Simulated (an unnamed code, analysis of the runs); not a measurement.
# Scatterers in a linear Rh chain, part 6 of 6

Aim: how strongly do single defects scatter electrons in this chain?

unnamed code; DFT PBEsol, plane waves, PAW; relaxation of a chain's period (the session's first sound run).

So far, conductance of the junction (G₀): step 5 (the open system, defect one Rh replaced by Mg) 1.06; step 7 (the open system, defect one atom moved sideways, not relaxed) 4.01; step 10 (transmission between the leads, defect one Rh replaced by In) 1.62.

### 11. Conductance and thermopower from T(E)

This step: Landauer integrals over the computed T(E), interpolated linearly between its energies (analysis of the runs above).

Numbers from this step:

| Property | Result |
| --- | --- |
| conductance at 300 K, interpolated from T(E) | 1.615 G₀ |
| thermopower at 300 K | -1.955 μV/K |
| Lorenz number over L0 | 0.9982 |
| spin polarisation of the transmission | 1.056 % |

T(E) held rigid; rough near sharp steps of T(E). Table of conductance at 300 K by shift of the leads' level:

| shift of the leads' level (eV) | conductance at 300 K (G₀) |
| --- | --- |
| -1.50 | 1.02 |
| -1.25 | 1.12 |
| -1.00 | 1.11 |
| -0.75 | 1.11 |
| -0.50 | 1.31 |
| -0.25 | 1.49 |
| 0.00 | 1.62 |
| 0.25 | 1.71 |
| 0.50 | 1.79 |
| 0.75 | 1.91 |
| 1.00 | 2.12 |
| 1.25 | 2.15 |
| 1.50 | 1.02 |

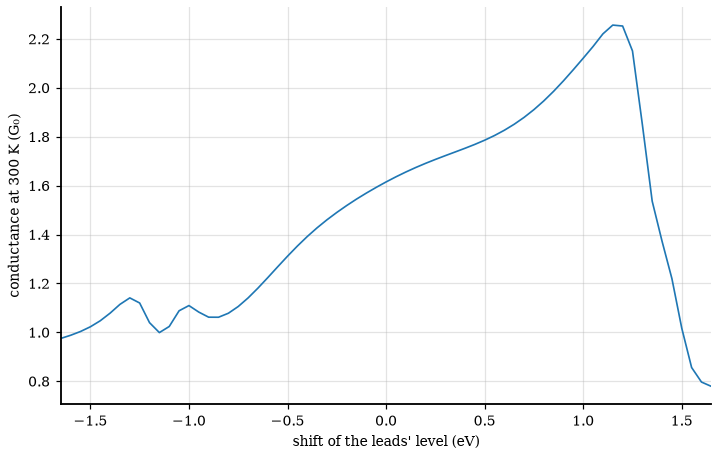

Conductance at 300 K, plotted against shift of the leads' level.

T(E) held rigid; rough near sharp steps of T(E). Thermopower at 300 K against shift of the leads' level:

```csv
shift of the leads' level (eV),thermopower at 300 K (μV/K)
-1.50,-3.13
-1.25,6.68
-1.00,0.840
-0.75,-4.14
-0.50,-4.75
-0.25,-2.86
0.00,-1.95
0.25,-1.35
0.50,-1.49
0.75,-2.58
1.00,-3.26
1.25,13.3
1.50,27.1
```

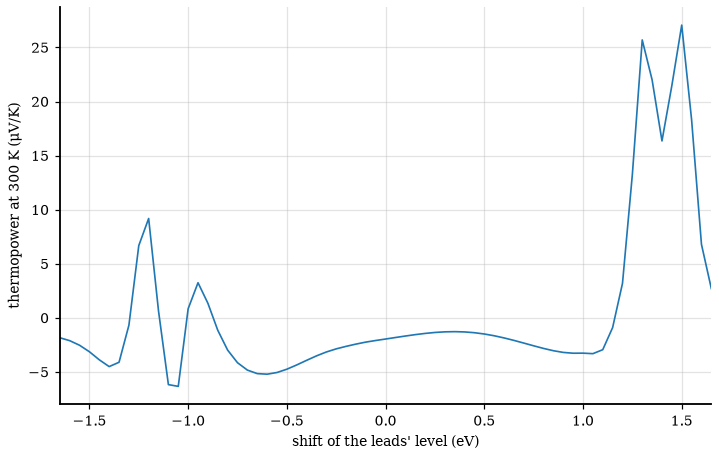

Thermopower at 300 K against shift of the leads' level.

The two levels move by half the bias each and T(E) is held rigid. The current from the zero-bias T(E) by bias:

```csv
bias (V),current from the zero-bias T(E) (μA)
0.000,0
0.100,12.5
0.200,25.0
0.300,37.5
0.400,50.0
0.500,62.4
0.600,74.7
0.700,87.0
0.800,99.3
0.900,111
1.000,123
1.100,135
1.200,147
1.300,159
1.400,171
1.500,182
1.600,194
1.700,206
1.800,218
1.900,230
2.000,242
```

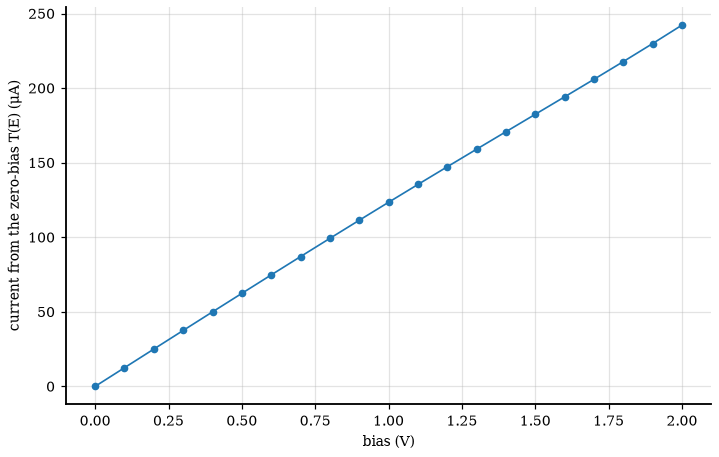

Current from the zero-bias T(E), plotted against bias.

The thermopower is -1.95 μV/K. The Lorenz ratio is 1.00, where the Wiedemann-Franz law gives 1. Moving the level by up to 0.1 eV either way gives -2.2 to -1.7 μV/K.

### 12. The same system on other settings

This step: DFT PBEsol, plane waves, PAW; transmission of a junction in a chain; changed: output.transmission.leads = [[0, 6], [1, 11]], scf.max_iter = 80 (unnamed code).

System of this step: linear Rh chain, one Rh replaced by Mg. The cell holds 12 atoms: 11 Rh and 1 Mg. Cell: a = 7.500 Å, b = 7.500 Å, c = 26.521 Å, α = 90.0°, β = 90.0°, γ = 90.0°. Regions: held atoms, 7 atoms (7 Rh); free atoms, 5 atoms (4 Rh and 1 Mg). Vacuum lies along a and b. The structure's axis is c.

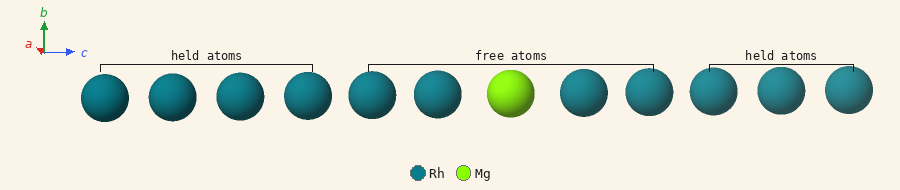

The cell of this step (rhodium blue, magnesium green).

The input of the transmission run (one Rh replaced by Mg) is made doubtful on purpose. The ELF is not written this time.

Contents of input.yaml:

```yaml
crystal:
  lattice:
    - [7.5, 0.0, 0.0]
    - [0.0, 7.5, 0.0]
    - [0.0, 0.0, 26.5206145564]
  atoms:
    - { symbol: Rh, position: [0.5, 0.5, 0.0], spin: 0.34 }
    - { symbol: Rh, position: [0.5, 0.5, 0.083389893], spin: 0.34 }
    - { symbol: Rh, position: [0.5, 0.5, 0.166779786], spin: 0.34 }
    - { symbol: Rh, position: [0.5, 0.5, 0.250169679], spin: 0.34 }
    - { symbol: Rh, position: [0.5, 0.5, 0.3293344802], spin: 0.28 }
    - { symbol: Rh, position: [0.5, 0.5, 0.4099633137], spin: 0.39 }
    - { symbol: Mg, position: [0.5, 0.5, 0.5] }
    - { symbol: Rh, position: [0.5, 0.5, 0.5900366863], spin: 0.39 }
    - { symbol: Rh, position: [0.5, 0.5, 0.6706655198], spin: 0.28 }
    - { symbol: Rh, position: [0.5, 0.5, 0.749830321], spin: 0.34 }
    - { symbol: Rh, position: [0.5, 0.5, 0.833220214], spin: 0.34 }
    - { symbol: Rh, position: [0.5, 0.5, 0.916610107], spin: 0.34 }
magnetization:
  spin_polarized: true
kpoints:
  mp_grid: { grid: [1, 1, 5] }
scf:
  occupations: { method: fermi_dirac, width: 0.05 }
  max_iter: 80
hamiltonian:
  xc: pbesol
output:
  transmission:
    e_range: [-2, 2]
    de: 0.035
    kmesh: [1, 1]
    reduced_basis: true
    leads: [[0, 6], [1, 11]]
  dos: { projected: true, e_range: [-4, 3] }
  write_potential: true
  write_density: true
  volumetric_format: npy
```

Run with:

```
$ dft run input.yaml --threads 4 --pin off --max-ram 8192MiB --backend cpu --events-out ev --progress --plain --runs-dir out
```

Log:

```text
Error: inconsistent input (output.transmission.leads, crystal): the sites of the lead [0, 6] differ in their species, or no multiple of their step up to half the cell repeats the moments and Hubbard potentials there.
List the leads and leave barriers out. Name each by two sites of one ion a step apart, counted from 0. A search, which can't tell a lead from a barrier or a film with its gap, finds:
  [11, 0]  Rh1, period 2.2116 Å from a height of 24.72 Å
```

It took 0.18 s on 4 threads of Intel Xeon Platinum 8259CL at 2.50GHz (Skylake/Cascade Lake), shared host; peak memory 0.11 GiB.

The program refused the input before any cycle.

The program's message: “Error: inconsistent input (output.transmission.leads, crystal): the sites of the lead [0, 6] differ in their species, or no multiple of their step up to half the cell repeats the moments and Hubbard p …”

The change that led to it: output.transmission.leads = [[0, 6], [1, 11]].

### 13. Outcome

| Quantity | Value |
| --- | --- |
| conductance of the perfect wire | 4.87 G₀ |
| conductance, one Rh replaced by Mg | 1.06 G₀ |
| thermopower, one Rh replaced by Mg | -0.418 μV/K |
| conductance, one atom moved sideways, not relaxed | 4.01 G₀ |
| thermopower, one atom moved sideways, not relaxed | 5.22 μV/K |
| conductance, one Rh replaced by In | 1.62 G₀ |
| thermopower, one Rh replaced by In | -1.95 μV/K |

**Reading.** The lowest conductance comes with one Rh replaced by Mg (1.06 G₀) and the highest with one atom moved sideways, not relaxed (4.01 G₀). With one Rh replaced by Mg, 25 % of the conductance of that run's own lead (4.23 G₀) is left, but 22 % of the perfect wire's own run (4.87 G₀): the two leads differ, so the share is not well defined. With one atom moved sideways, not relaxed, 84 % of the conductance of that run's own lead (4.75 G₀) is left. With one Rh replaced by In, 38 % of the conductance of that run's own lead (4.23 G₀) is left, but 33 % of the perfect wire's own run (4.87 G₀): the two leads differ, so the share is not well defined. Transport is coherent and elastic here: the atoms are frozen, so scattering by vibrations plays no part. In 2 junction runs the lead taken from the cell conducts 4.23 G₀ against 4.87 G₀ for the perfect chain's own run, a sign of another magnetic state or a shifted level there. The free region is short: held atoms still bear up to 1.4 eV/Å after a relaxation. No search over magnetic orders was made; another may lie lower. In 2 runs the program finds the step of the lead's Hamiltonian too large, so longer leads may change the transmission. For the perfect chain only parallel moments were started; its antiparallel and spiral orders were not tested. Conductances of a perfect chain off the multiples of half a G0 come from band edges within the thermal window; the square box also splits pairs of bands that an isolated chain keeps degenerate, which moves such edges. The lead's cell of one atom keeps the chain straight and evenly spaced; a zigzag or dimerised form may lie lower.

[Logs are printed without paths, hosts, clocks, repeated set-up lines and the standing remarks that a program may print on its own settings, such as how far it seeks lower states.]

[Hosts, paths, dates, database ids (printed as entryN), source tags and the programs' standing remarks are cut or masked in the printed files.]
